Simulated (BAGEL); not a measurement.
**BF2 (SMILES F[B]F) at UHF/3-21G (density fitting with qzvpp-jkfit)**

What is the energy change on altering one bond length of BF2 at UHF/3-21G (density fitting with qzvpp-jkfit)? 

The calculation is run with BAGEL 1.2.2.

2 further runs of the same task are left out: 2 set aside as unsound or not needed. Runs told in other sessions of the task aren't counted.

## (1) The system as given

The species is BF2 (3 atoms), meant as a doublet with charge 0. As SMILES, `F[B]F`. The coordinates come from a PBE0-D4/def2-TZVP relaxation.

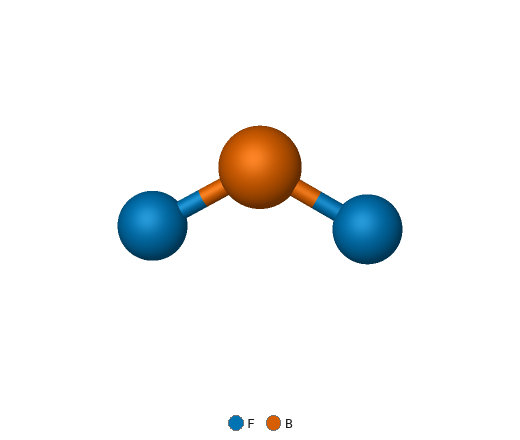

Viewed from a chosen angle; fluorine blue, boron orange.

## (2) The energy at UHF/3-21G (density fitting with qzvpp-jkfit)

File input.json:

```json
{ "bagel" : [

{
  "title" : "molecule",
  "basis" : "3-21g",
  "df_basis" : "qzvpp-jkfit",
  "angstrom" : true,
  "geometry" : [
    { "atom" : "F", "xyz" : [       0.513100,      -1.044300,       0.160000 ] },
    { "atom" : "B", "xyz" : [       0.279000,       0.240500,       0.181300 ] },
    { "atom" : "F", "xyz" : [      -0.802900,       0.738900,      -0.354600 ] }
  ]
},

{
  "title" : "uhf",
  "nopen" : 1
},

{
  "title" : "print",
  "file" : "orbitals.molden",
  "orbitals" : true
}

]}
```

Run with:

```console
$ BAGEL_NUM_THREADS=1 BAGEL input.json > input.out
```

Standard output:

```text
* using 1 threads per process

  ===============================================================
  ===============================================================

  *** Geometry ***

  { "atom" : "F", "xyz" : [      0.969618,     -1.973441,      0.302356 ] },
  { "atom" : "B", "xyz" : [      0.527234,      0.454479,      0.342607 ] },
  { "atom" : "F", "xyz" : [     -1.517261,      1.396319,     -0.670097 ] },

  Number of auxiliary basis functions:      229

  Since a DF basis is specified, we compute 2- and 3-index integrals:
    o Being stored without compression. Storage requirement is 0.001 GB

  Number of basis functions:       27
  Number of electrons      :       23

    * METHOD: MOLECULE                             0.05

  *** Open-shell HF ***

  === Nuclear Repulsion ===
    55.3022842978

      * DIIS with orbital gradients will be used.

  === UHF iteration (3-21g) ===
      0       -222.27641959          0.09336669           0.01
      1       -222.37318655          0.05606442           0.01
      2       -222.39872674          0.03159912           0.01
      3       -222.40972956          0.00155707           0.01
      4       -222.41009834          0.00029592           0.01
      5       -222.41012085          0.00008101           0.01
      6       -222.41012469          0.00002725           0.01
      7       -222.41012522          0.00000643           0.01
      8       -222.41012524          0.00000098           0.01
      9       -222.41012525          0.00000040           0.01
     10       -222.41012525          0.00000016           0.01
     11       -222.41012525          0.00000007           0.01
     12       -222.41012525          0.00000003           0.01
     13       -222.41012525          0.00000001           0.01
    * SCF iteration converged.

    * S^2 (UHF) is 0.7525

    * Permanent dipole moment:
           (   -0.212926,    -0.197411,    -0.139930) a.u.

    * METHOD: UHF                                  0.14

    * METHOD: PRINT                                0.00

  ===============================================================
```

It took 0.34 s on 1 thread of Arm Neoverse N1, shared host.

## (3) The distorted shape, same level

File hf.json:

```json
{ "bagel" : [

{
  "title" : "molecule",
  "basis" : "3-21g",
  "df_basis" : "qzvpp-jkfit",
  "angstrom" : true,
  "geometry" : [
    { "atom" : "F", "xyz" : [    0.583336,   -1.429774,    0.153609 ] },
    { "atom" : "B", "xyz" : [    0.279000,    0.240500,    0.181300 ] },
    { "atom" : "F", "xyz" : [   -0.802900,    0.738900,   -0.354600 ] }
  ]
},
{
  "title" : "uhf",
  "nopen" : 1
},
{
  "title" : "print",
  "file" : "orbitals.molden",
  "orbitals" : true
}

]}
```

Run with:

```console
$ BAGEL_NUM_THREADS=1 BAGEL hf.json > hf.out
```

Standard output:

```text
* using 1 threads per process

  ===============================================================
  ===============================================================

  *** Geometry ***

  { "atom" : "F", "xyz" : [      1.102345,     -2.701881,      0.290279 ] },
  { "atom" : "B", "xyz" : [      0.527234,      0.454479,      0.342607 ] },
  { "atom" : "F", "xyz" : [     -1.517261,      1.396319,     -0.670097 ] },

  Number of auxiliary basis functions:      229

  Since a DF basis is specified, we compute 2- and 3-index integrals:
    o Being stored without compression. Storage requirement is 0.001 GB

  Number of basis functions:       27
  Number of electrons      :       23

    * METHOD: MOLECULE                             0.05

  *** Open-shell HF ***

  === Nuclear Repulsion ===
    48.5930302456

      * DIIS with orbital gradients will be used.

  === UHF iteration (3-21g) ===
      0       -222.14947461          0.10528314           0.01
      1       -222.26769704          0.07644863           0.01
      2       -222.31406184          0.04886261           0.01
      3       -222.34353668          0.00295858           0.01
      4       -222.34461810          0.00139446           0.01
      5       -222.34484781          0.00060206           0.01
      6       -222.34488189          0.00020870           0.01
      7       -222.34489283          0.00008842           0.01
      8       -222.34489634          0.00004376           0.01
      9       -222.34489791          0.00002652           0.01
     10       -222.34489847          0.00001364           0.01
     11       -222.34489872          0.00000645           0.01
     12       -222.34489874          0.00000385           0.01
     13       -222.34489874          0.00000190           0.01
     14       -222.34489874          0.00000093           0.01
     15       -222.34489875          0.00000041           0.01
     16       -222.34489875          0.00000023           0.01
     17       -222.34489875          0.00000012           0.01
     18       -222.34489875          0.00000010           0.01
     19       -222.34489875          0.00000007           0.01
     20       -222.34489875          0.00000002           0.01
     21       -222.34489875          0.00000001           0.01
     22       -222.34489875          0.00000001           0.01
    * SCF iteration converged.

    * S^2 (UHF) is 0.7630

    * Permanent dipole moment:
           (   -0.033179,    -0.820784,    -0.113938) a.u.

    * METHOD: UHF                                  0.21

    * METHOD: PRINT                                0.00

  ===============================================================
```

It took 0.4 s on 1 thread of Arm Neoverse N1, shared host.

## (4) Results

At UHF/3-21G (density fitting with qzvpp-jkfit):

| quantity | value |
| --- | --- |
| first shape: total energy | -222.41013 Eh |
| first shape: dipole moment | 0.82 D |
| first shape: ⟨S²⟩ | 0.752 |
| distorted shape: total energy | -222.34490 Eh |
| distorted shape: dipole moment | 2.11 D |
| distorted shape: ⟨S²⟩ | 0.763 |
| energy change with the F1–B2 bond stretched from 1.306 to 1.698 Å | 1.775 eV |

**Reading.** With the F1–B2 bond stretched from 1.306 to 1.698 Å the energy rises by 1.77 eV (41 kcal/mol). The first shape isn't relaxed at this level, so the change isn't measured from a minimum.
